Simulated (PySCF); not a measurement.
**NMR shielding calculation of C6H8Si2**

C6H8Si2, computed with GIAO PBE0/3-21G NMR shielding, non-relativistic, gas phase (PySCF 2.14.0).

The geometry comes from this level: GFN2-xTB. Figures and captions count atoms from 1; the log counts them from 0 in places.

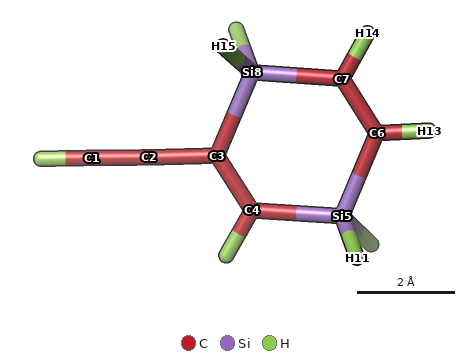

Figure 1. The input geometry (stick view, seen at a tilt; atoms are numbered from 1 in the order of the input). Bond lengths as drawn: C–C 1.20 to 1.41 Å, C–H 1.05 to 1.09 Å, C–Si 1.87 to 1.89 Å and H–Si 1.47 Å.

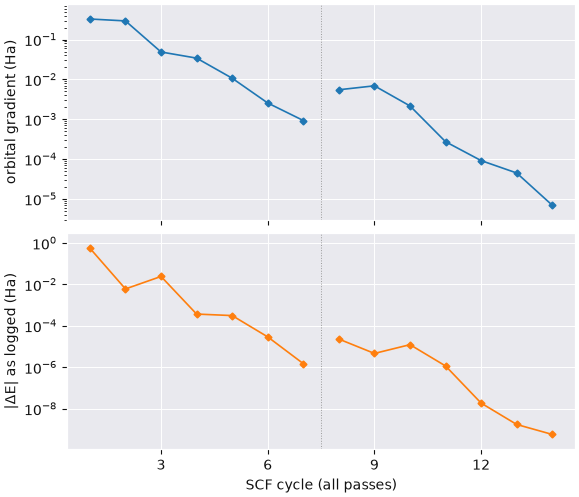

Figure 2. Convergence of the self-consistent field: orbital gradient and size of the energy change against the SCF cycle. The dotted line marks the change from a coarse to the final integration grid. The first 7 cycles use a coarse grid, the final grid takes over at cycle 8, and the field converges after 14 cycles in all.

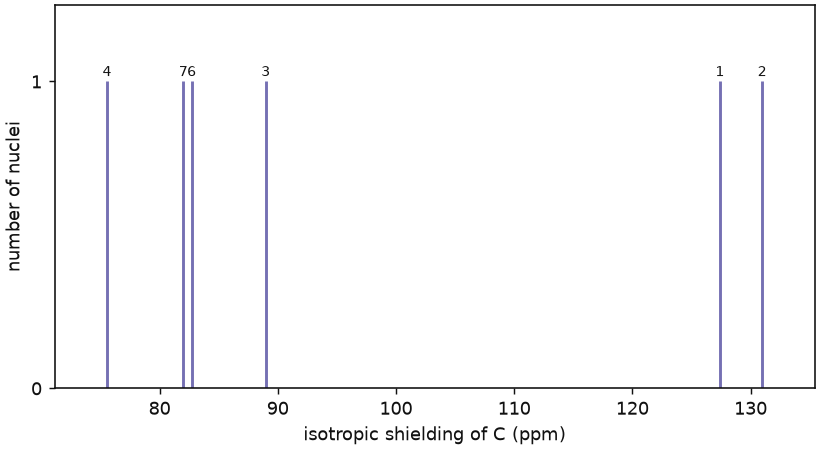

Figure 3. Isotropic shieldings of the carbon nuclei in this fixed geometry, labelled by atom number; shielding grows to the right, so chemical shift grows to the left. The least shielded is C4 (75.6 ppm), the most shielded C2 (131.0 ppm).

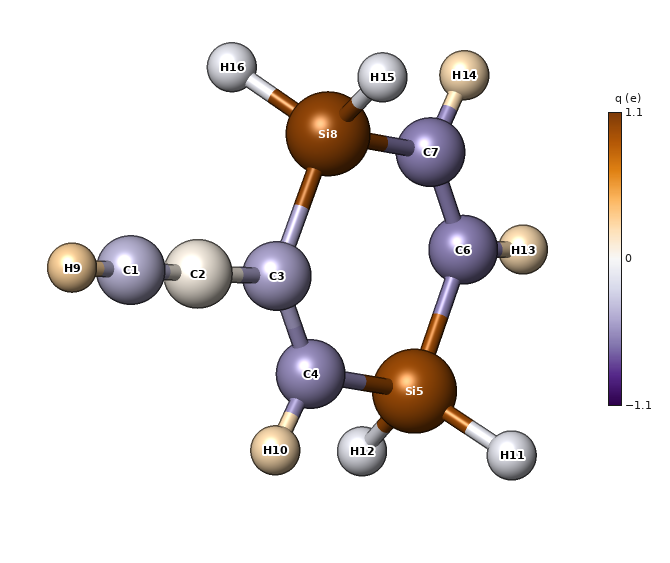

Figure 4. Mulliken charges, as the colour of each atom (ball-and-stick view, seen at a tilt; atoms are numbered from 1 in the order of the input). By element: C −0.60 to +0.07, Si +0.98 to +1.02 and H −0.12 to +0.29 e.

The input that produced these results follows, with the program's output.

**Input file**
```
{"job": {"kind": "nmr", "xc": "PBE0", "basis": "3-21G", "pop": true}, "charge": 0, "multiplicity": 1}
C      3.550844    -0.558865     0.717207
C      2.374743    -0.443934     0.494963
C      0.999045    -0.283714     0.228781
C      0.163212    -1.329949     0.330016
Si    -1.683145    -1.282712     0.010823
C     -2.204543     0.464690    -0.451737
C     -1.381783     1.505635    -0.561342
Si     0.474257     1.467132    -0.269578
H      4.576128    -0.668889     0.912226
H      0.584138    -2.288996     0.621617
H     -2.017755    -2.193415    -1.096924
H     -2.405957    -1.704877     1.222382
H     -3.263683     0.612974    -0.643476
H     -1.791230     2.473022    -0.839448
H      1.189742     1.841764    -1.499589
H      0.828387     2.399076     0.812666
```

The first line tells a small driver script what to run in PySCF; the rest is the geometry in Å.

Run as:
```bash
OMP_NUM_THREADS=1 python <driver script> task.json out
```

**What the program printed**
```
coarse grid: 14728 points
cycle   1  E = -807.3787869478  dE =  5.548e-01  |g| = 3.272e-01  |ddm| = 4.426e+00
cycle   2  E = -807.3847828151  dE = -5.996e-03  |g| = 2.930e-01  |ddm| = 9.009e-01
cycle   3  E = -807.4088425662  dE = -2.406e-02  |g| = 4.868e-02  |ddm| = 4.395e-01
cycle   4  E = -807.4092096269  dE = -3.671e-04  |g| = 3.414e-02  |ddm| = 9.277e-02
cycle   5  E = -807.4095202250  dE = -3.106e-04  |g| = 1.069e-02  |ddm| = 4.122e-02
cycle   6  E = -807.4095492534  dE = -2.903e-05  |g| = 2.552e-03  |ddm| = 1.311e-02
cycle   7  E = -807.4095507374  dE = -1.484e-06  |g| = 9.282e-04  |ddm| = 3.847e-03
final grid: 134080 points
cycle   8  E = -807.4508732510  dE = -2.276e-05  |g| = 5.484e-03  |ddm| = 1.894e-02
cycle   9  E = -807.4508686347  dE =  4.616e-06  |g| = 6.890e-03  |ddm| = 1.561e-02
cycle  10  E = -807.4508808782  dE = -1.224e-05  |g| = 2.154e-03  |ddm| = 9.837e-03
cycle  11  E = -807.4508820229  dE = -1.145e-06  |g| = 2.725e-04  |ddm| = 2.083e-03
cycle  12  E = -807.4508820413  dE = -1.846e-08  |g| = 9.154e-05  |ddm| = 4.186e-04
cycle  13  E = -807.4508820430  dE = -1.717e-09  |g| = 4.475e-05  |ddm| = 1.402e-04
cycle  14  E = -807.4508820436  dE = -5.671e-10  |g| = 6.948e-06  |ddm| = 6.331e-05
converged SCF energy = -807.4508820436

GIAO shielding tensors (ppm)
atom      isotropic    diamagn.    paramagn.     s11        s22        s33       span
  0 C      127.406     272.074    -144.668     89.377     92.269    200.573    111.197
  1 C      130.983     264.667    -133.684     42.876     50.844    299.228    256.352
  2 C       88.980     251.097    -162.117     -1.752     74.479    194.213    195.965
  3 C       75.555     254.263    -178.708    -25.388     56.633    195.420    220.807
  4 Si     528.755     880.326    -351.571    504.454    526.193    555.620     51.166
  5 C       82.716     255.810    -173.094    -14.927     59.913    203.161    218.088
  6 C       82.012     256.256    -174.243    -13.551     61.022    198.566    212.117
  7 Si     529.475     880.162    -350.688    509.027    522.308    557.089     48.062
  8 H       29.704      30.324      -0.621     26.339     26.681     36.092      9.753
  9 H       25.398      31.137      -5.740     23.656     24.328     28.208      4.551
 10 H       28.408      28.565      -0.158     25.237     25.748     34.238      9.001
 11 H       28.408      28.579      -0.171     25.209     25.787     34.228      9.019
 12 H       25.808      29.769      -3.961     24.375     26.189     26.860      2.484
 13 H       25.820      29.909      -4.089     24.199     26.444     26.817      2.618
 14 H       28.359      28.888      -0.529     24.789     26.513     33.776      8.987
 15 H       28.358      28.910      -0.552     24.758     26.557     33.759      9.000
```

**Summary**

- outcome: converged
- total energy: −807.450882 hartree
- HOMO: −7.07 eV
- LUMO: −1.05 eV
- dipole moment: 0.45 D
- isotropic shielding, C: 75.6 to 131.0 ppm
- isotropic shielding, Si: 528.8 to 529.5 ppm
- isotropic shielding, H: 25.4 to 29.7 ppm
- hardware: 1 CPU thread, shared host
- wall time: 15 s
- peak memory: 0.58 GiB

Settings noted for this run: PBE0/3-21G.

Hardware used: one thread of Intel Xeon Platinum 8259CL. The machine was shared with other jobs.
